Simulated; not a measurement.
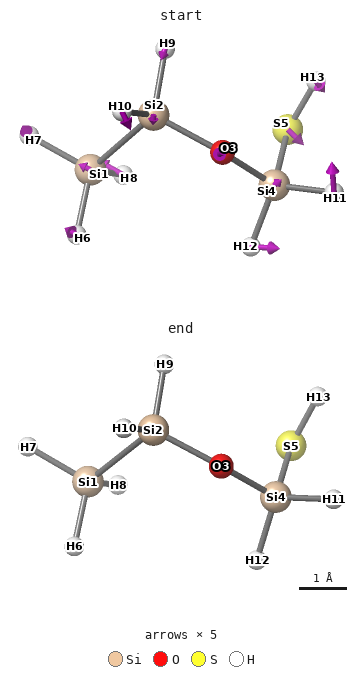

The structure of Si3H8SO before (top) and after (bottom) a relaxation, at one scale. The purple arrows give the displacements, 5 times their true length.

The picture is a ball-and-stick view, seen from a free direction.

The start comes from PBE-D4/def2-SVP.

Level of theory: RKS PBE0-D4/def2-TZVP.

The input:
```yaml
crystal:
  periodic: [false, false, false]
  atoms:
    - {symbol: Si, position_ang: [-2.179628, -0.224340, 0.020321]}
    - {symbol: Si, position_ang: [-0.455308, 1.383612, 0.097419]}
    - {symbol: O, position_ang: [0.950083, 0.727651, 0.775090]}
    - {symbol: Si, position_ang: [1.764364, -0.716350, 0.547332]}
    - {symbol: S, position_ang: [1.822261, -1.286643, -1.534858]}
    - {symbol: H, position_ang: [-2.505874, -0.708439, 1.409389]}
    - {symbol: H, position_ang: [-3.419565, 0.384209, -0.582917]}
    - {symbol: H, position_ang: [-1.757712, -1.404691, -0.813672]}
    - {symbol: H, position_ang: [-0.167733, 1.907839, -1.286405]}
    - {symbol: H, position_ang: [-0.851095, 2.542712, 0.969064]}
    - {symbol: H, position_ang: [3.139666, -0.526032, 1.108502]}
    - {symbol: H, position_ang: [1.044930, -1.858857, 1.205958]}
    - {symbol: H, position_ang: [2.636113, -0.255370, -1.900323]}
basis:
  gaussian: {orbitals: def2-TZVP}
hamiltonian: {xc: pbe0, dispersion: d4}
relax: {f_tol: 0.005, max_steps: 150}
```

Run as
```bash
dft run in.yaml --threads 4 --pin off --events-out ev --progress --plain --max-ram 10444MiB
```

Q: Summarise the run.

A: Over 10 accepted moves (12 points after the start) the energy falls by 8.09 kJ/mol. Largest force component: 0.68 eV/Å at the start, 0.0045 eV/Å at the end. The line search rejected the trial steps at points 5, 9 of the run, counted from 0. The largest moves after the best rigid fit, 0.15 Å, are those of H11 and H12. Largest moves by element: H 0.15 Å, S 0.10 Å, O 0.10 Å, Si 0.06 Å. Some distances before and after: Si2–O3 1.693 → 1.650 Å, O3–Si4 1.673 → 1.632 Å, Si4–S5 2.160 → 2.131 Å, S5–H13 1.364 → 1.344 Å. Among the angles between lasting bonds that change: Si2–O3–Si4 133.2° → 139.2°.

Timing: the PBE0-D4/def2-TZVP relaxation behind this (13 atoms in its input) took 73 s on 4 threads of Arm Neoverse V1. The host was shared, and the program was a development build.
